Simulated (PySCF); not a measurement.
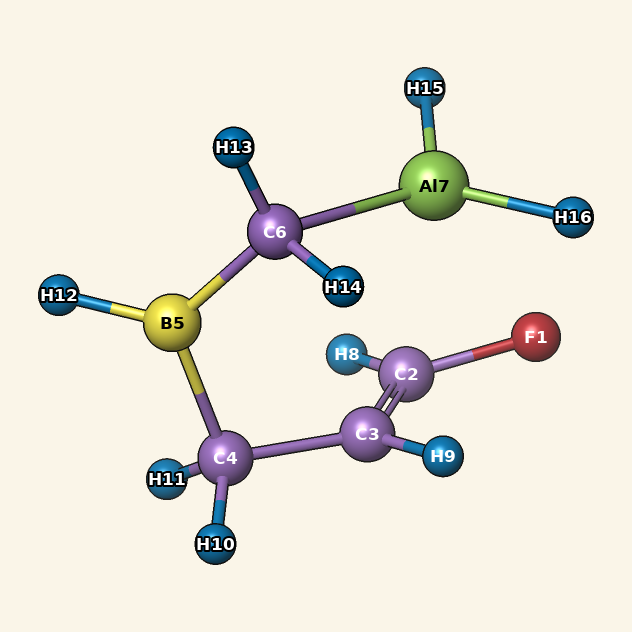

The geometry was computed by an optimisation with GFN2-xTB. No frequency run is at hand to confirm it as a minimum. Properties computed with B3LYP/pcJ-1 indirect spin-spin coupling, non-relativistic, gas phase (PySCF 2.14.0). Isotopes: 27Al, 11B, 13C, 19F, 1H.

Give the spin–spin coupling constants of these pairs, with the number of bonds between them: F1/C2, C4/B5, B5/C6, B5/H12, F1/C3, F1/H8, C3/B5, B5/Al7, B5/H13, B5/H10, F1/C4, F1/H9.

| pair | bonds apart | J (Hz) |
| --- | --- | --- |
| F1, C2 | 1 | −301.4 |
| C4, B5 | 1 | 38.9 |
| B5, C6 | 1 | 59.8 |
| B5, H12 | 1 | 137.5 |
| F1, C3 | 2 | −4.9 |
| F1, H8 | 2 | 84.7 |
| C3, B5 | 2 | −4.5 |
| B5, Al7 | 2 | 1.4 |
| B5, H13 | 2 | −5.2 |
| B5, H10 | 2 | −5.2 |
| F1, C4 | 3 | −1.1 |
| F1, H9 | 3 | 15.7 |

Density functionals are unreliable for couplings to fluorine, so those rows may be far off.

The geometry is semi-empirical. Around Al, B such bond lengths and angles can be off by a tenth of an ångström or more and by several degrees, and values that hang on the shape move with them.

The B3LYP/pcJ-1 indirect spin-spin coupling run behind this (16 atoms in its input) took 2.4 min of wall time on one thread of Arm Neoverse N1, with a peak memory of 1.1 GiB. The host was shared with other jobs, which can slow a run.
